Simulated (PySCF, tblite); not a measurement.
# C4H13PSi2: infrared bands, NMR shifts, electronic excitations, core binding energies and K edges in gas and solvents, part 2 of 4

tblite 0.8.0 and PySCF 2.14.0. Atoms count from 0. Earlier steps stand in the parts before.

**5. Shielding tensors: PBE0/pcSseg-1**

The job: settings as JSON, then the geometry in Å.

```
{"job": {"kind": "nmr", "xc": "PBE0", "basis": "pcSseg-1"}, "charge": 0, "multiplicity": 1}
C     -2.518701     0.432726    -1.443077
C     -2.312258    -0.573537    -0.341582
C     -1.855499    -0.156687     1.018285
C     -0.935107    -0.975634     0.138070
Si     0.665974    -0.259463    -0.501617
P      2.289263    -0.872253     0.957100
Si     3.885609     0.544382     0.216921
H     -2.399917    -0.030299    -2.435379
H     -1.801887     1.264643    -1.372168
H     -3.530624     0.864854    -1.394187
H     -3.033698    -1.398491    -0.357918
H     -2.290614    -0.639337     1.897445
H     -1.611112     0.901127     1.165546
H     -0.836345    -2.029360     0.425590
H      0.569600     1.228683    -0.639243
H      1.054638    -0.826369    -1.830789
H      1.833182    -0.007705     2.001121
H      3.405972     1.949807     0.033477
H      5.023203     0.546791     1.185473
H      4.369142     0.028022    -1.099210
```

Method: GIAO PBE0/pcSseg-1 NMR shielding, non-relativistic, gas phase.

Log:

```text
coarse grid: 17280 points
cycle   1  E = -1079.8649256950  dE =  3.850e-01  |g| = 3.654e-01  |ddm| = 3.905e+00
cycle   2  E = -1079.8554934671  dE =  9.432e-03  |g| = 4.170e-01  |ddm| = 7.732e-01
cycle   3  E = -1079.9019423060  dE = -4.645e-02  |g| = 4.412e-02  |ddm| = 4.584e-01
cycle   4  E = -1079.9023126514  dE = -3.703e-04  |g| = 2.096e-02  |ddm| = 6.740e-02
cycle   5  E = -1079.9024214862  dE = -1.088e-04  |g| = 3.997e-03  |ddm| = 2.504e-02
cycle   6  E = -1079.9024250171  dE = -3.531e-06  |g| = 1.080e-03  |ddm| = 5.151e-03
final grid: 150448 points
cycle   7  E = -1079.9431608737  dE = -3.037e-05  |g| = 7.790e-03  |ddm| = 3.179e-02
cycle   8  E = -1079.9431512674  dE =  9.606e-06  |g| = 9.861e-03  |ddm| = 1.728e-02
cycle   9  E = -1079.9431768735  dE = -2.561e-05  |g| = 5.442e-04  |ddm| = 9.974e-03
cycle  10  E = -1079.9431769320  dE = -5.847e-08  |g| = 1.805e-04  |ddm| = 6.794e-04
cycle  11  E = -1079.9431769394  dE = -7.431e-09  |g| = 3.714e-05  |ddm| = 1.565e-04
cycle  12  E = -1079.9431769397  dE = -3.008e-10  |g| = 1.092e-05  |ddm| = 5.736e-05
converged SCF energy = -1079.9431769397

GIAO shielding tensors (ppm)
atom      isotropic    diamagn.    paramagn.     s11        s22        s33       span
  0 C      166.530     246.601     -80.071    151.942    160.513    187.136     35.194
  1 C      170.524     256.108     -85.584    143.180    162.536    205.857     62.677
  2 C      170.779     252.199     -81.420    143.831    165.212    203.293     59.462
  3 C      181.737     254.658     -72.921    147.961    179.363    217.886     69.926
  4 Si     381.588     881.999    -500.412    340.149    372.785    431.830     91.680
  5 P      635.302     969.705    -334.402    571.164    604.738    730.005    158.841
  6 Si     424.350     878.916    -454.566    381.658    425.137    466.255     84.597
  7 H       29.763      29.064       0.700     25.292     27.233     36.765     11.474
  8 H       30.888      30.779       0.109     25.371     31.066     36.226     10.854
  9 H       29.824      26.976       2.849     24.946     26.884     37.643     12.696
 10 H       30.278      31.511      -1.233     22.883     27.718     40.234     17.351
 11 H       30.345      31.285      -0.940     25.151     25.641     40.242     15.090
 12 H       31.263      32.340      -1.078     26.514     29.013     38.261     11.746
 13 H       31.440      32.874      -1.434     23.675     29.266     41.379     17.704
 14 H       27.180      31.694      -4.514     22.180     28.478     30.881      8.701
 15 H       26.800      30.867      -4.067     22.250     26.424     31.726      9.476
 16 H       30.371      31.726      -1.355     24.143     28.434     38.536     14.394
 17 H       27.165      28.263      -1.098     23.112     25.944     32.438      9.327
 18 H       27.045      27.388      -0.343     23.224     24.522     33.390     10.166
 19 H       27.310      28.170      -0.860     23.857     25.214     32.859      9.002
```

Run time: 1.7 min. Hardware: 1 thread of Intel Xeon at 2.50GHz, shared host; peak memory 0.97 GiB.

The references, computed at this level on geometries of the same kind, shield at (ppm): ¹H TMS 31.27, ¹³C TMS 184.4, ²⁹Si TMS 352.0, ³¹P H3PO4 310.1. Their shielding less the atom's gives the shift. The references are single molecules in the gas phase, so shifts against H2O, NH3, PH3, H3PO4 or CFCl3 are not on the usual liquid scales and can be off by tens of ppm. Atoms listed in one row are averaged.

```csv
atoms,environment,σ (ppm),δ (ppm),δ scaled to CDCl3
C0,methyl carbon,166.5,17.9,16.9
C1,three-membered-ring carbon,170.5,13.9,13.0
C2,three-membered-ring carbon,170.8,13.6,12.7
C3,three-membered-ring carbon,181.7,2.7,2.1
H15,"hydrogen on a silicon bonded to C, P",26.80,4.47,–
"H17, H18, H19",hydrogen on a silicon bonded to P,27.17,4.09,–
H14,"hydrogen on a silicon bonded to C, P",27.18,4.09,–
"H7, H8, H9",hydrogen on a methyl carbon,30.16,1.11,1.27
H10,hydrogen on a three-membered-ring carbon,30.28,0.99,1.15
H11,hydrogen on a three-membered-ring carbon,30.34,0.92,1.09
H16,hydrogen on a phosphorus bonded to 2 Si,30.37,0.90,–
H12,hydrogen on a three-membered-ring carbon,31.26,0.00,0.22
H13,hydrogen on a three-membered-ring carbon,31.44,-0.17,0.05
Si4,"silicon bonded to C, P, 2 H",381.6,-29.6,–
Si6,"silicon bonded to P, 3 H",424.3,-72.4,–
P5,"phosphorus bonded to 2 Si, H",635.3,-325.2,–
```

The scaled column applies a straight-line fit of computed shieldings to shifts measured in CDCl3 (root-mean-square error 0.21 ppm for H, 2.0 ppm for C).

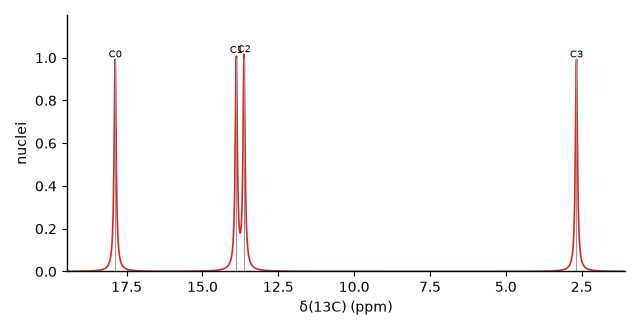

¹³C lines at the computed shifts, without couplings. Lines are broadened to a width of 0.08 ppm (Lorentzian).

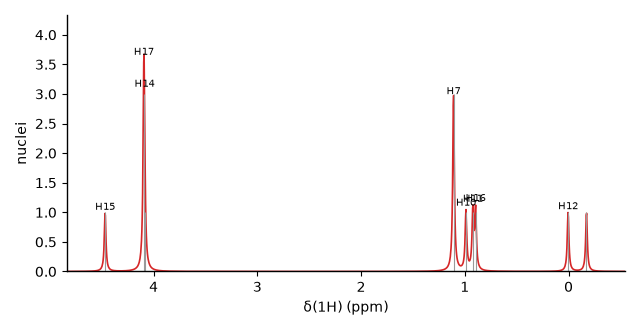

¹H lines at the computed shifts, without couplings. Lines are broadened to a width of 0.02 ppm (Lorentzian).

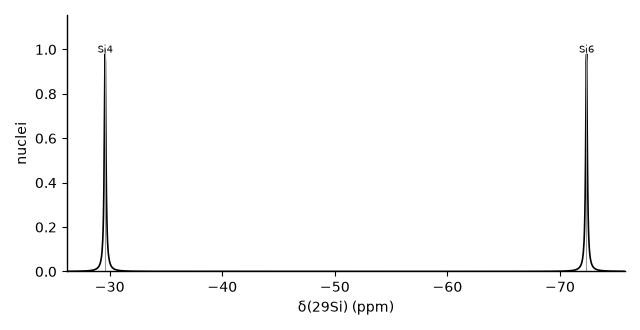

²⁹Si lines at the computed shifts, without couplings. Lines are broadened to a width of 0.17 ppm (Lorentzian).

Charges from the same density, by scheme (e):

| atoms | Mulliken | IAO | Hirshfeld | ESP fit |
| --- | --- | --- | --- | --- |
| C0 | -0.22 | -0.41 | -0.11 | -0.47 |
| C1 | -0.27 | -0.11 | -0.03 | 0.05 |
| C2 | -0.16 | -0.28 | -0.09 | -0.31 |
| C3 | -0.50 | -0.42 | -0.14 | -0.25 |
| Si4 | 0.50 | 0.57 | 0.28 | 0.34 |
| P5 | -0.38 | -0.22 | -0.07 | -0.39 |
| Si6 | 0.30 | 0.40 | 0.25 | 0.35 |

ESP fit charges:

C0 -0.47; C1 0.05; C2 -0.31; C3 -0.25; Si4 0.34; P5 -0.39; Si6 0.35; H7 0.13; H8 0.15; H9 0.14; H10 0.10; H11 0.13; H12 0.14; H13 0.15; H14 -0.08; H15 -0.06; H16 0.14; H17 -0.10; H18 -0.07; H19 -0.07

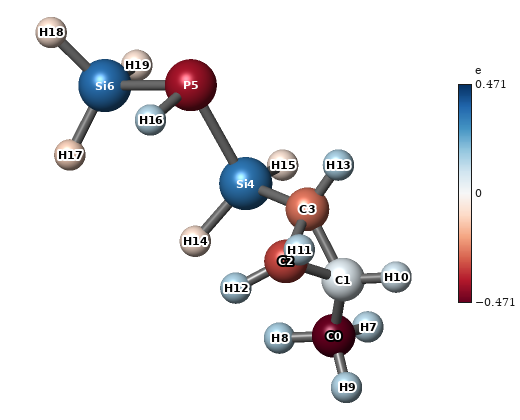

ESP fit charges, as colours on the atoms.

Mayer bond orders: C0–C1 1.05, C1–C2 0.94, C2–C3 0.94, C3–Si4 0.88, Si4–P5 0.94, P5–Si6 0.94, C3–C1 0.93.

Ring of atoms C1, C2, C3: NICS(0) -44.5, NICS(1) -8.4, NICS(1)zz -22.1 ppm (means of both faces).

In rings of three or four atoms NICS is ruled by the nearby σ bonds, so it says little on aromaticity.

**6. Excited states and response: CAM-B3LYP/def2-SVPD**

Same as in step 5 but for these lines:

```diff
@@ -1,2 +1,2 @@
-{"job": {"kind": "nmr", "xc": "PBE0", "basis": "pcSseg-1"}, "charge": 0, "multiplicity": 1}
+{"job": {"kind": "uv", "xc": "CAM-B3LYP", "basis": "def2-SVPD", "ip": true, "dynamic": false}, "charge": 0, "multiplicity": 1}
 C     -2.518701     0.432726    -1.443077
```

Level: TDDFT CAM-B3LYP/def2-SVPD, vertical, gas phase, core orbitals frozen in the response.

Log:

```text
coarse grid: 17280 points
cycle   1  E = -1079.9148224170  dE =  4.724e-01  |g| = 3.018e-01  |ddm| = 6.150e+00
cycle   2  E = -1079.9318311141  dE = -1.701e-02  |g| = 2.215e-01  |ddm| = 9.940e-01
cycle   3  E = -1079.9453727952  dE = -1.354e-02  |g| = 4.384e-02  |ddm| = 4.258e-01
cycle   4  E = -1079.9458931778  dE = -5.204e-04  |g| = 1.615e-02  |ddm| = 1.041e-01
cycle   5  E = -1079.9459676149  dE = -7.444e-05  |g| = 3.029e-03  |ddm| = 3.704e-02
cycle   6  E = -1079.9459706000  dE = -2.985e-06  |g| = 6.897e-04  |ddm| = 7.854e-03
final grid: 150448 points
cycle   7  E = -1080.0904745051  dE = -2.848e-05  |g| = 3.134e-03  |ddm| = 9.302e-02
cycle   8  E = -1080.0904749583  dE = -4.532e-07  |g| = 3.007e-03  |ddm| = 1.286e-02
cycle   9  E = -1080.0904772935  dE = -2.335e-06  |g| = 1.791e-04  |ddm| = 4.473e-03
cycle  10  E = -1080.0904773021  dE = -8.621e-09  |g| = 1.265e-04  |ddm| = 8.224e-04
cycle  11  E = -1080.0904773064  dE = -4.291e-09  |g| = 1.346e-05  |ddm| = 2.660e-04
cycle  12  E = -1080.0904773065  dE = -8.686e-11  |g| = 5.908e-06  |ddm| = 5.698e-05
converged SCF energy = -1080.0904773065

Static polarisability (au): isotropic 131.929, principal 108.166 121.526 166.093

Singlet excitations
state   eV       nm        f      main configurations
  1   6.2512    198.3   0.01049   H->L 0.72, H->L+6 0.15
  2   6.4342    192.7   0.04226   H->L+1 0.60, H->L+2 0.23
  3   6.6510    186.4   0.09459   H->L+2 0.26, H->L+1 0.24, H->L+6 0.17
  4   6.7484    183.7   0.05275   H->L+3 0.68, H->L+2 0.20
  5   7.1745    172.8   0.00162   H->L+5 0.47, H->L+7 0.24, H->L+4 0.10
  6   7.2311    171.5   0.00102   H-1->L 0.47, H-1->L+1 0.25
  7   7.4257    167.0   0.05550   H-1->L+2 0.43, H-1->L 0.20, H-1->L+1 0.17
  8   7.5564    164.1   0.41476   H-1->L+1 0.29, H-1->L+2 0.27
  9   7.6638    161.8   0.08629   H-1->L+3 0.64
 10   7.6777    161.5   0.09150   H->L+6 0.35, H->L+8 0.11, H->L+3 0.08

Triplet excitations (Tamm-Dancoff, eV): 5.4839 5.6428 6.1044 6.3443
Vertical ionisation energy (delta-SCF) = 9.0886 eV
```

Wall time 17 min (1 thread of Intel Xeon at 2.50GHz, shared host); peak memory 1.2 GiB.

The orbitals next to the gap, with their largest atomic shares:

```csv
orbital,eV,atoms
HOMO−3,-10.21,"C3 18 %, P5 13 %, C1 12 %"
HOMO−2,-9.65,"C2 30 %, C3 22 %, C1 11 %"
HOMO−1,-9.11,"P5 20 %, C1 19 %, C3 17 %"
HOMO,-8.45,"P5 62 %, Si4 11 %, Si6 10 %"
LUMO,0.97,"Si6 32 %, P5 20 %, H16 11 %"
LUMO+1,1.03,"P5 18 %, Si6 18 %, Si4 17 %"
LUMO+2,1.20,"P5 20 %, Si6 13 %, Si4 10 %"
```

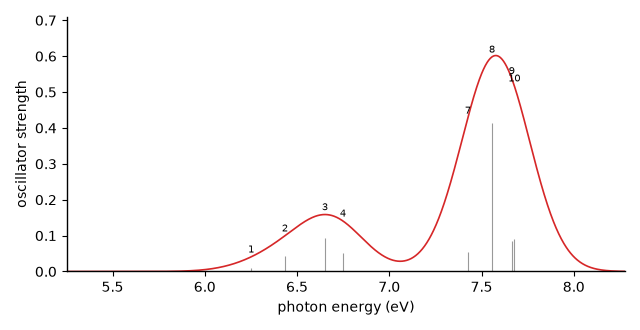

Absorption spectrum from the 10 singlet states computed; above the last one it falls off for lack of states. Lines are broadened to a width of 0.40 eV (Gaussian).

Further results of this job:

| property | computed |
| --- | --- |
| dipole moment (D) | 1.49 |
| polarisability (Å³) | 19.55 |
| HOMO–LUMO gap (eV) | 9.42 |
| −ε(HOMO) (eV) | 8.45 |

**7. NMR shieldings: KT3/pcSseg-1**

Same as in step 6 but for these lines:

```diff
@@ -1,2 +1,2 @@
-{"job": {"kind": "uv", "xc": "CAM-B3LYP", "basis": "def2-SVPD", "ip": true, "dynamic": false}, "charge": 0, "multiplicity": 1}
+{"job": {"kind": "nmr", "xc": "KT3", "basis": "pcSseg-1", "pop": false}, "charge": 0, "multiplicity": 1}
 C     -2.518701     0.432726    -1.443077
```

Level: GIAO KT3/pcSseg-1 NMR shielding, non-relativistic, gas phase.

Log:

```text
coarse grid: 17280 points
cycle   1  E = -1090.1823946269  dE =  2.596e-01  |g| = 5.021e-01  |ddm| = 3.960e+00
cycle   2  E = -1090.0860759555  dE =  9.632e-02  |g| = 7.723e-01  |ddm| = 1.487e+00
cycle   3  E = -1090.2550566086  dE = -1.690e-01  |g| = 9.057e-02  |ddm| = 1.002e+00
cycle   4  E = -1090.2570441462  dE = -1.988e-03  |g| = 3.521e-02  |ddm| = 1.607e-01
cycle   5  E = -1090.2573768244  dE = -3.327e-04  |g| = 6.218e-03  |ddm| = 4.478e-02
cycle   6  E = -1090.2573857533  dE = -8.929e-06  |g| = 3.142e-03  |ddm| = 1.157e-02
final grid: 150448 points
cycle   7  E = -1090.3156495840  dE = -2.272e-04  |g| = 1.615e-02  |ddm| = 5.205e-02
cycle   8  E = -1090.3156350568  dE =  1.453e-05  |g| = 1.297e-02  |ddm| = 1.934e-02
cycle   9  E = -1090.3156593910  dE = -2.433e-05  |g| = 6.505e-03  |ddm| = 1.857e-02
cycle  10  E = -1090.3156706360  dE = -1.125e-05  |g| = 5.116e-04  |ddm| = 7.582e-03
cycle  11  E = -1090.3156707114  dE = -7.543e-08  |g| = 1.147e-04  |ddm| = 8.955e-04
cycle  12  E = -1090.3156707151  dE = -3.693e-09  |g| = 3.352e-05  |ddm| = 1.951e-04
cycle  13  E = -1090.3156707155  dE = -3.415e-10  |g| = 1.050e-05  |ddm| = 5.854e-05
converged SCF energy = -1090.3156707155

GIAO shielding tensors (ppm)
atom      isotropic    diamagn.    paramagn.     s11        s22        s33       span
  0 C      163.380     246.789     -83.408    149.031    156.368    184.742     35.712
  1 C      166.426     255.868     -89.442    139.993    157.237    202.049     62.055
  2 C      168.231     252.452     -84.221    142.892    161.811    199.990     57.098
  3 C      178.106     254.695     -76.590    145.736    175.010    213.571     67.834
  4 Si     395.719     884.655    -488.936    355.127    388.305    443.724     88.598
  5 P      627.556     971.599    -344.042    569.264    597.964    715.441    146.177
  6 Si     436.483     881.026    -444.543    395.384    435.487    478.578     83.194
  7 H       29.773      29.256       0.516     25.557     27.376     36.384     10.827
  8 H       30.873      31.774      -0.901     25.643     31.084     35.893     10.250
  9 H       29.874      26.688       3.186     25.295     27.080     37.246     11.950
 10 H       30.251      31.467      -1.216     23.098     28.025     39.630     16.532
 11 H       30.365      31.275      -0.909     25.340     26.063     39.694     14.355
 12 H       31.307      33.036      -1.729     26.764     29.363     37.794     11.030
 13 H       31.417      33.203      -1.786     23.932     29.501     40.816     16.884
 14 H       27.273      32.617      -5.344     22.418     28.531     30.871      8.454
 15 H       26.953      31.456      -4.503     22.558     26.592     31.709      9.151
 16 H       30.478      32.158      -1.680     24.440     28.637     38.358     13.918
 17 H       27.294      28.850      -1.556     23.401     26.018     32.463      9.062
 18 H       27.224      27.653      -0.429     23.537     24.800     33.335      9.798
 19 H       27.505      28.601      -1.095     24.209     25.466     32.840      8.631
```

It took 2.2 min on 1 thread of Intel Xeon at 2.50GHz, shared host; peak memory 0.8 GiB.

In short: δ C0 18.9, C1 15.9, C2 14.1, C3 4.2, H15 4.37, H14 4.05 ppm.

(Part 2 of 4 ends here.)
